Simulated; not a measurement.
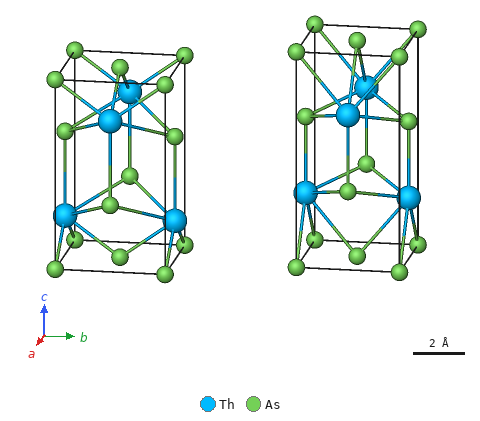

Two geometries of a crystal of ThAs$_{2}$ (built on the UAs2 type) (coarse preliminary run), drawn at one scale. One is the start of a relaxation, the other its converged end. Style: ball-and-stick. Shown: the cell of the calculation, slightly off an axis.

These are results of DFT PBE, scalar-relativistic, plane waves, PAW, not measurements. Settings: plane-wave cutoff 420 eV; k-point mesh 4 × 4 × 4; occupations gaussian; smearing width 0.05 eV; no spin polarisation; cell relaxed at fixed volume; force threshold 0.04 eV/Å; at most 40 steps.

> Which geometry has the lower energy?

The right one is the relaxed one. Over 10 accepted moves (11 points after the start) the energy falls by 654 meV per atom. Largest force component: 4.4 eV/Å at the start, 0.0043 eV/Å at the end. The pressure goes from 5.58 to −5.46 GPa. At 1 point the geometry stayed and the basis and grid were re-selected for the new cell (energy shift of 1.5 meV per atom at most each time). The largest moves relative to the cell, 0.68 Å, are those of Th atoms. By element the largest moves are Th 0.68 Å, As 0.12 Å. The drawn cell changes at constant volume: a = b 4.454 → 4.178 Å (−6.2 %), c 7.852 → 8.923 Å (+13.6 %). Near-neighbour distances that change, for instance: As–Th 2.751 → 3.270 Å, As–Th 3.486 → 3.163 Å, As–Th 3.347 → 3.043 Å. Bond angles that change, for instance: Th–As–Th 108.1° → 79.4°, Th–As–Th 110.2° → 126.3°, Th–As–Th 140.4° → 152.3°. The space group stays P4/nmm (No. 129).

Run time: the PBE fixed-volume relaxation behind this (6 atoms in its input) took 19 s of wall time on 8 threads of Arm Neoverse V2. Command: `dft run input.yaml --threads 8 --pin off --max-ram 12288MiB --backend cpu --events-out ev --progress --plain --runs-dir out`. The host was shared, so the time is rough. The program was a development build.
